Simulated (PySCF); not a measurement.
# C5H5BS: core binding energies at several levels of theory, part 2 of 4

PySCF 2.14.0. Atoms count from 0. Earlier steps stand in the parts before.

## Step 5: Core holes by ΔSCF: PBE0, X2C

Job settings and geometry (Å):

```
{"job": {"kind": "xps", "xc": "PBE0"}, "charge": 0, "multiplicity": 1}
C     -0.647663     1.969007     1.181763
C     -0.615482     0.908596     0.582466
B     -0.544721    -0.412337    -0.170521
C     -1.789980    -1.228171    -0.490892
C     -2.788429    -1.876160    -0.748407
S      1.017966    -1.081142    -0.719692
C      2.248058     0.133123    -0.172868
H     -0.691192     2.903610     1.711770
H     -3.667005    -2.452111    -0.978721
H      2.129902     0.351087     0.896157
H      3.236913    -0.307921    -0.353474
H      2.151675     1.064083    -0.746822
```

Level: delta-SCF UKS PBE0, pcX-2 on the ionised atom, pcseg-1 elsewhere, spin-free X2C.

What it wrote:

```text
ground state, core basis on atom 0 (C), 158 functions
  cycle   1  E = -617.04862838  |g| = 3.89e-01
  cycle   2  E = -617.03390134  |g| = 4.53e-01
  cycle   3  E = -617.07903679  |g| = 2.20e-01
  cycle   4  E = -617.09124310  |g| = 2.97e-02
  cycle   5  E = -617.09146036  |g| = 1.03e-02
  cycle   6  E = -617.09148805  |g| = 4.34e-03
  cycle   7  E = -617.09149413  |g| = 1.29e-03
  cycle   8  E = -617.09149440  |g| = 3.14e-04
  E(ground) = -617.09128674 Eh
hole in C 1s of atom 0
  cycle   1  E = -605.84968683  |g| = 1.51e+00
  cycle   2  E = -603.19523379  |g| = 2.41e+00
  cycle   3  E = -606.14568513  |g| = 6.40e-01
  cycle   4  E = -606.28234554  |g| = 5.49e-01
  cycle   5  E = -606.40867044  |g| = 1.99e-01
  cycle   6  E = -606.42646964  |g| = 8.07e-02
  cycle   7  E = -606.42962781  |g| = 2.52e-02
  cycle   8  E = -606.43000490  |g| = 1.13e-02
  cycle   9  E = -606.43013449  |g| = 6.01e-03
  cycle  10  E = -606.43020054  |g| = 3.56e-03
  cycle  11  E = -606.43024606  |g| = 2.42e-03
  cycle  12  E = -606.43025716  |g| = 8.88e-04
  cycle  13  E = -606.43025846  |g| = 3.02e-04
  E(ion) = -606.43006169 Eh   <S^2> = 0.8062   hole on atom = 1.000   binding energy = 290.107 eV
ground state, core basis on atom 1 (C), 158 functions
  cycle   1  E = -617.09171980  |g| = 6.09e-02
  cycle   2  E = -617.09122739  |g| = 4.85e-02
  cycle   3  E = -617.09120573  |g| = 4.92e-02
  cycle   4  E = -617.09182320  |g| = 6.36e-03
  cycle   5  E = -617.09183312  |g| = 5.71e-04
  cycle   6  E = -617.09183260  |g| = 9.87e-05
  E(ground) = -617.09169050 Eh
hole in C 1s of atom 1
  cycle   1  E = -605.86557505  |g| = 1.52e+00
  cycle   2  E = -604.54931911  |g| = 2.04e+00
  cycle   3  E = -606.27314917  |g| = 4.98e-01
  cycle   4  E = -606.35064920  |g| = 3.66e-01
  cycle   5  E = -606.42390409  |g| = 1.19e-01
  cycle   6  E = -606.43014364  |g| = 5.06e-02
  cycle   7  E = -606.43161591  |g| = 1.67e-02
  cycle   8  E = -606.43188226  |g| = 8.32e-03
  cycle   9  E = -606.43201997  |g| = 5.64e-03
  cycle  10  E = -606.43213603  |g| = 3.60e-03
  cycle  11  E = -606.43217427  |g| = 1.77e-03
  cycle  12  E = -606.43217835  |g| = 5.49e-04
  cycle  13  E = -606.43217839  |g| = 2.52e-04
  E(ion) = -606.43202194 Eh   <S^2> = 0.8106   hole on atom = 1.000   binding energy = 290.064 eV
ground state, core basis on atom 2 (B), 158 functions
  cycle   1  E = -617.08342765  |g| = 4.85e-02
  cycle   2  E = -617.08331777  |g| = 2.83e-02
  cycle   3  E = -617.08328898  |g| = 3.07e-02
  cycle   4  E = -617.08352358  |g| = 9.08e-03
  cycle   5  E = -617.08354536  |g| = 1.71e-03
  cycle   6  E = -617.08354461  |g| = 2.02e-04
  E(ground) = -617.08351635 Eh
hole in B 1s of atom 2
  cycle   1  E = -609.44283056  |g| = 1.19e+00
  cycle   2  E = -608.28364293  |g| = 1.82e+00
  cycle   3  E = -609.70665683  |g| = 5.70e-01
  cycle   4  E = -609.82794988  |g| = 3.27e-01
  cycle   5  E = -609.87542657  |g| = 1.08e-01
  cycle   6  E = -609.88156283  |g| = 3.99e-02
  cycle   7  E = -609.88269356  |g| = 9.31e-03
  cycle   8  E = -609.88279952  |g| = 4.00e-03
  cycle   9  E = -609.88286316  |g| = 3.24e-03
  cycle  10  E = -609.88290955  |g| = 2.48e-03
  cycle  11  E = -609.88294165  |g| = 1.75e-03
  cycle  12  E = -609.88295209  |g| = 8.47e-04
  cycle  13  E = -609.88295629  |g| = 4.40e-04
  E(ion) = -609.88292139 Eh   <S^2> = 0.8147   hole on atom = 1.000   binding energy = 195.938 eV
ground state, core basis on atom 5 (S), 169 functions
  cycle   1  E = -617.22530790  |g| = 2.77e-01
  cycle   2  E = -617.22536853  |g| = 3.20e-02
  cycle   3  E = -617.22531734  |g| = 2.75e-02
  cycle   4  E = -617.22547543  |g| = 6.88e-03
  cycle   5  E = -617.22548879  |g| = 2.23e-03
  cycle   6  E = -617.22548949  |g| = 4.98e-04
  E(ground) = -617.22552079 Eh
hole in S 1s of atom 5
  cycle   1  E = -525.08019566  |g| = 5.14e+00
  cycle   2  E = -525.19001127  |g| = 2.21e+00
  cycle   3  E = -525.30953658  |g| = 1.29e+00
  cycle   4  E = -526.14704900  |g| = 5.18e-01
  cycle   5  E = -526.21028748  |g| = 4.13e-01
  cycle   6  E = -526.29900344  |g| = 3.26e-02
  cycle   7  E = -526.29948115  |g| = 1.79e-02
  cycle   8  E = -526.29965049  |g| = 3.91e-03
  cycle   9  E = -526.29965722  |g| = 2.36e-03
  cycle  10  E = -526.29966016  |g| = 7.78e-04
  cycle  11  E = -526.29966039  |g| = 1.58e-04
  E(ion) = -526.29963409 Eh   <S^2> = 0.7516   hole on atom = 1.000   binding energy = 2474.219 eV
hole in S 2p of atom 5
  cycle   1  E = -610.56462834  |g| = 1.52e+00
  cycle   2  E = -610.39474219  |g| = 1.29e+00
  cycle   3  E = -610.87466689  |g| = 4.81e-01
  cycle   4  E = -610.96200793  |g| = 2.96e-01
  cycle   5  E = -611.00499498  |g| = 7.49e-02
  cycle   6  E = -611.00797735  |g| = 1.27e-02
  cycle   7  E = -611.00806040  |g| = 3.43e-03
  cycle   8  E = -611.00806478  |g| = 2.34e-03
  cycle   9  E = -611.00806776  |g| = 9.24e-04
  cycle  10  E = -611.00806927  |g| = 2.24e-04
  E(ion) = -611.00806715 Eh   <S^2> = 0.7534   hole on atom = 1.001   binding energy = 169.186 eV
  2p3/2 = 168.693 eV   2p1/2 = 169.913 eV
ground state, core basis on atom 6 (C), 158 functions
  cycle   1  E = -617.08840733  |g| = 5.79e-02
  cycle   2  E = -617.08840158  |g| = 1.40e-02
  cycle   3  E = -617.08839426  |g| = 1.50e-02
  cycle   4  E = -617.08845218  |g| = 1.14e-03
  cycle   5  E = -617.08845436  |g| = 3.82e-04
  E(ground) = -617.08827122 Eh
hole in C 1s of atom 6
  cycle   1  E = -605.83214712  |g| = 1.51e+00
  cycle   2  E = -604.86624759  |g| = 1.92e+00
  cycle   3  E = -606.28233670  |g| = 4.29e-01
  cycle   4  E = -606.34547178  |g| = 2.94e-01
  cycle   5  E = -606.38455176  |g| = 1.64e-01
  cycle   6  E = -606.39830522  |g| = 3.70e-02
  cycle   7  E = -606.39901178  |g| = 1.05e-02
  cycle   8  E = -606.39905872  |g| = 6.35e-03
  cycle   9  E = -606.39908181  |g| = 1.59e-03
  cycle  10  E = -606.39908521  |g| = 6.61e-04
  cycle  11  E = -606.39908659  |g| = 2.66e-04
  E(ion) = -606.39892208 Eh   <S^2> = 0.7660   hole on atom = 1.000   binding energy = 290.872 eV
```

Run time: 53 s. Hardware: 1 thread of Arm Neoverse V2, shared host; peak memory 0.71 GiB.

The holes in one table. −ε is the ground-state orbital energy:

```csv
hole,stands for,environment,ΔSCF (eV; 2p as the shell's mean),−ε (eV),⟨S²⟩
C1s on C0,"C0, C4",terminal alkyne carbon,290.11,278.9,0.806
C1s on C1,"C1, C3",alkyne carbon,290.06,278.5,0.811
B1s on B2,B2,"boron bonded to 2 C, S",195.94,185.8,0.815
S1s on S5,S5,"sulfur bonded to C, B",2474.22,2430.1,0.752
S2p on S5,S5,"sulfur bonded to C, B",169.10,161.8,0.753
C1s on C6,C6,methyl carbon bonded to S,290.87,279.3,0.766
```

Each hole run stands for the others of its class of like atoms.

With the spin-orbit splitting: S5 2p3/2 168.69, 2p1/2 169.91 eV. The table gives each 2p level as the mean over the whole 2p shell (two parts 2p3/2, one part 2p1/2), which differs a little from the single hole in the log.

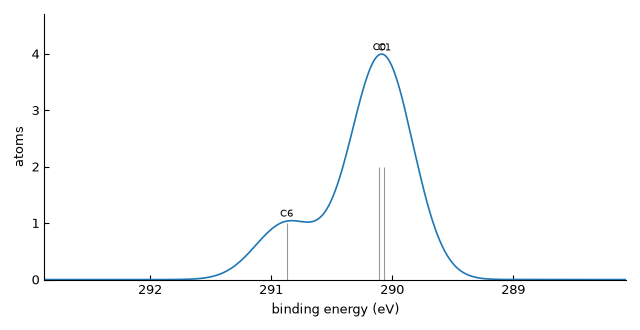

The C1s photoelectron lines, weighted by the number of atoms. Lines are broadened to a width of 0.60 eV (Gaussian).

## Step 6: Core holes by ΔSCF: PBE, X2C

Same as in step 5 but for these lines:

```diff
@@ -1,2 +1,2 @@
-{"job": {"kind": "xps", "xc": "PBE0"}, "charge": 0, "multiplicity": 1}
+{"job": {"kind": "xps", "xc": "PBE"}, "charge": 0, "multiplicity": 1}
 C     -0.647663     1.969007     1.181763
```

Level: delta-SCF UKS PBE, pcX-2 on the ionised atom, pcseg-1 elsewhere, spin-free X2C.

What it wrote:

```text
ground state, core basis on atom 0 (C), 158 functions
  cycle   1  E = -616.96595341  |g| = 5.36e-01
  cycle   2  E = -616.82001896  |g| = 8.74e-01
  cycle   3  E = -616.99130641  |g| = 4.64e-01
  cycle   4  E = -617.04759763  |g| = 6.06e-02
  cycle   5  E = -617.04829725  |g| = 3.98e-02
  cycle   6  E = -617.04883440  |g| = 1.15e-02
  cycle   7  E = -617.04886580  |g| = 5.51e-03
  cycle   8  E = -617.04887399  |g| = 2.08e-03
  cycle   9  E = -617.04887475  |g| = 4.82e-04
  E(ground) = -617.04862019 Eh
hole in C 1s of atom 0
  cycle   1  E = -605.82421089  |g| = 1.52e+00
  cycle   2  E = -599.34036410  |g| = 3.04e+00
  cycle   3  E = -604.20289827  |g| = 1.79e+00
  cycle   4  E = -606.37105785  |g| = 2.63e-01
  cycle   5  E = -606.23467110  |g| = 5.47e-01
  cycle   6  E = -606.37523540  |g| = 1.97e-01
  cycle   7  E = -606.40450764  |g| = 6.45e-02
  cycle   8  E = -606.40703203  |g| = 2.05e-02
  cycle   9  E = -606.40725037  |g| = 7.28e-03
  cycle  10  E = -606.40727355  |g| = 3.48e-03
  cycle  11  E = -606.40727715  |g| = 2.65e-03
  cycle  12  E = -606.40728290  |g| = 8.62e-04
  cycle  13  E = -606.40728316  |g| = 3.79e-04
  E(ion) = -606.40704199 Eh   <S^2> = 0.7827   hole on atom = 1.000   binding energy = 289.572 eV
ground state, core basis on atom 1 (C), 158 functions
  cycle   1  E = -617.04888110  |g| = 7.58e-02
  cycle   2  E = -617.04699375  |g| = 8.88e-02
  cycle   3  E = -617.04671620  |g| = 9.37e-02
  cycle   4  E = -617.04896531  |g| = 1.85e-02
  cycle   5  E = -617.04905011  |g| = 4.48e-03
  cycle   6  E = -617.04905431  |g| = 4.66e-04
  E(ground) = -617.04888159 Eh
hole in C 1s of atom 1
  cycle   1  E = -605.83791750  |g| = 1.53e+00
  cycle   2  E = -599.97920749  |g| = 2.98e+00
  cycle   3  E = -603.92595316  |g| = 1.92e+00
  cycle   4  E = -606.30954248  |g| = 3.70e-01
  cycle   5  E = -606.09291435  |g| = 7.41e-01
  cycle   6  E = -606.36333096  |g| = 2.39e-01
  cycle   7  E = -606.40246503  |g| = 8.95e-02
  cycle   8  E = -606.40538554  |g| = 6.10e-02
  cycle   9  E = -606.40738241  |g| = 1.65e-02
  cycle  10  E = -606.40751535  |g| = 6.18e-03
  cycle  11  E = -606.40754856  |g| = 2.08e-03
  cycle  12  E = -606.40755338  |g| = 1.05e-03
  cycle  13  E = -606.40755495  |g| = 7.25e-04
  cycle  14  E = -606.40755485  |g| = 2.20e-04
  E(ion) = -606.40736373 Eh   <S^2> = 0.7830   hole on atom = 1.000   binding energy = 289.570 eV
ground state, core basis on atom 2 (B), 158 functions
  cycle   1  E = -617.04055451  |g| = 5.95e-02
  cycle   2  E = -617.03988306  |g| = 5.29e-02
  cycle   3  E = -617.03946095  |g| = 6.72e-02
  cycle   4  E = -617.04056817  |g| = 2.26e-02
  cycle   5  E = -617.04069847  |g| = 6.29e-03
  cycle   6  E = -617.04070894  |g| = 1.15e-03
  cycle   7  E = -617.04070995  |g| = 2.06e-04
  E(ground) = -617.04068896 Eh
hole in B 1s of atom 2
  cycle   1  E = -609.41865419  |g| = 1.20e+00
  cycle   2  E = -607.19785228  |g| = 2.32e+00
  cycle   3  E = -609.51365898  |g| = 8.01e-01
  cycle   4  E = -609.68464031  |g| = 5.77e-01
  cycle   5  E = -609.76946614  |g| = 3.55e-01
  cycle   6  E = -609.84743644  |g| = 1.44e-01
  cycle   7  E = -609.86285469  |g| = 2.86e-02
  cycle   8  E = -609.86324586  |g| = 1.98e-02
  cycle   9  E = -609.86344092  |g| = 9.25e-03
  cycle  10  E = -609.86349202  |g| = 2.16e-03
  cycle  11  E = -609.86349613  |g| = 9.00e-04
  cycle  12  E = -609.86349768  |g| = 4.06e-04
  E(ion) = -609.86346087 Eh   <S^2> = 0.7831   hole on atom = 1.000   binding energy = 195.302 eV
ground state, core basis on atom 5 (S), 169 functions
  cycle   1  E = -617.18346430  |g| = 3.54e-01
  cycle   2  E = -617.18336754  |g| = 5.27e-02
  cycle   3  E = -617.18224521  |g| = 7.32e-02
  cycle   4  E = -617.18336906  |g| = 3.62e-02
  cycle   5  E = -617.18370257  |g| = 1.38e-02
  cycle   6  E = -617.18375594  |g| = 2.07e-03
  cycle   7  E = -617.18375905  |g| = 3.52e-04
  E(ground) = -617.18379222 Eh
hole in S 1s of atom 5
  cycle   1  E = -525.07819097  |g| = 5.18e+00
  cycle   2  E = -522.28772120  |g| = 3.19e+00
  cycle   3  E = -506.73560389  |g| = 3.86e+00
  cycle   4  E = -526.08471146  |g| = 5.91e-01
  cycle   5  E = -525.60678601  |g| = 1.09e+00
  cycle   6  E = -526.23918745  |g| = 3.69e-01
  cycle   7  E = -526.30329072  |g| = 8.68e-02
  cycle   8  E = -526.30599860  |g| = 4.86e-02
  cycle   9  E = -526.30722035  |g| = 1.20e-02
  cycle  10  E = -526.30727339  |g| = 6.81e-03
  cycle  11  E = -526.30729282  |g| = 3.06e-03
  cycle  12  E = -526.30729926  |g| = 5.75e-04
  cycle  13  E = -526.30729969  |g| = 1.96e-04
  E(ion) = -526.30726075 Eh   <S^2> = 0.7512   hole on atom = 1.000   binding energy = 2472.876 eV
hole in S 2p of atom 5
  cycle   1  E = -610.53265218  |g| = 1.53e+00
  cycle   2  E = -607.79521024  |g| = 2.33e+00
  cycle   3  E = -609.90105125  |g| = 1.25e+00
  cycle   4  E = -610.90685100  |g| = 3.88e-01
  cycle   5  E = -610.78765530  |g| = 6.00e-01
  cycle   6  E = -610.96769515  |g| = 1.41e-01
  cycle   7  E = -610.97938109  |g| = 2.15e-02
  cycle   8  E = -610.97960283  |g| = 7.71e-03
  cycle   9  E = -610.97963081  |g| = 2.43e-03
  cycle  10  E = -610.97963451  |g| = 5.90e-04
  cycle  11  E = -610.97963410  |g| = 2.38e-04
  E(ion) = -610.97962508 Eh   <S^2> = 0.7519   hole on atom = 1.001   binding energy = 168.824 eV
  2p3/2 = 168.308 eV   2p1/2 = 169.541 eV
ground state, core basis on atom 6 (C), 158 functions
  cycle   1  E = -617.04571081  |g| = 7.22e-02
  cycle   2  E = -617.04559007  |g| = 2.45e-02
  cycle   3  E = -617.04530524  |g| = 3.78e-02
  cycle   4  E = -617.04576345  |g| = 5.90e-03
  cycle   5  E = -617.04577071  |g| = 2.43e-03
  cycle   6  E = -617.04577096  |g| = 7.38e-04
  cycle   7  E = -617.04577324  |g| = 1.46e-04
  E(ground) = -617.04554371 Eh
hole in C 1s of atom 6
  cycle   1  E = -605.80240909  |g| = 1.52e+00
  cycle   2  E = -601.16186253  |g| = 2.87e+00
  cycle   3  E = -604.18503306  |g| = 1.68e+00
  cycle   4  E = -606.28124243  |g| = 3.84e-01
  cycle   5  E = -606.13209846  |g| = 6.52e-01
  cycle   6  E = -606.32956819  |g| = 2.77e-01
  cycle   7  E = -606.37030961  |g| = 3.64e-02
  cycle   8  E = -606.37024161  |g| = 3.82e-02
  cycle   9  E = -606.37096463  |g| = 1.03e-02
  cycle  10  E = -606.37103326  |g| = 2.71e-03
  cycle  11  E = -606.37103829  |g| = 6.81e-04
  cycle  12  E = -606.37103916  |g| = 2.60e-04
  E(ion) = -606.37083522 Eh   <S^2> = 0.7627   hole on atom = 1.000   binding energy = 290.474 eV
```

Run time: 25 s. Hardware: 1 thread of Arm Neoverse V2, shared host; peak memory 0.63 GiB.

The holes in one table. −ε is the ground-state orbital energy:

```csv
hole,stands for,environment,ΔSCF (eV; 2p as the shell's mean),−ε (eV),⟨S²⟩
C1s on C0,"C0, C4",terminal alkyne carbon,289.57,269.5,0.783
C1s on C1,"C1, C3",alkyne carbon,289.57,269.2,0.783
B1s on B2,B2,"boron bonded to 2 C, S",195.30,178.0,0.783
S1s on S5,S5,"sulfur bonded to C, B",2472.88,2403.3,0.751
S2p on S5,S5,"sulfur bonded to C, B",168.72,155.1,0.752
C1s on C6,C6,methyl carbon bonded to S,290.47,270.1,0.763
```

Each hole run stands for the others of its class of like atoms.

With the spin-orbit splitting: S5 2p3/2 168.31, 2p1/2 169.54 eV. The table gives each 2p level as the mean over the whole 2p shell (two parts 2p3/2, one part 2p1/2), which differs a little from the single hole in the log.

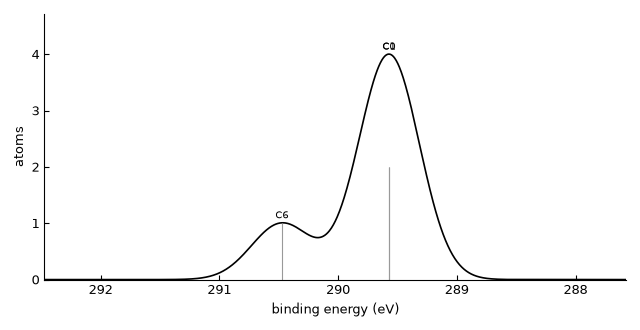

The C1s photoelectron lines, weighted by the number of atoms. Lines are broadened to a width of 0.60 eV (Gaussian).

[end of part 2 of 4]
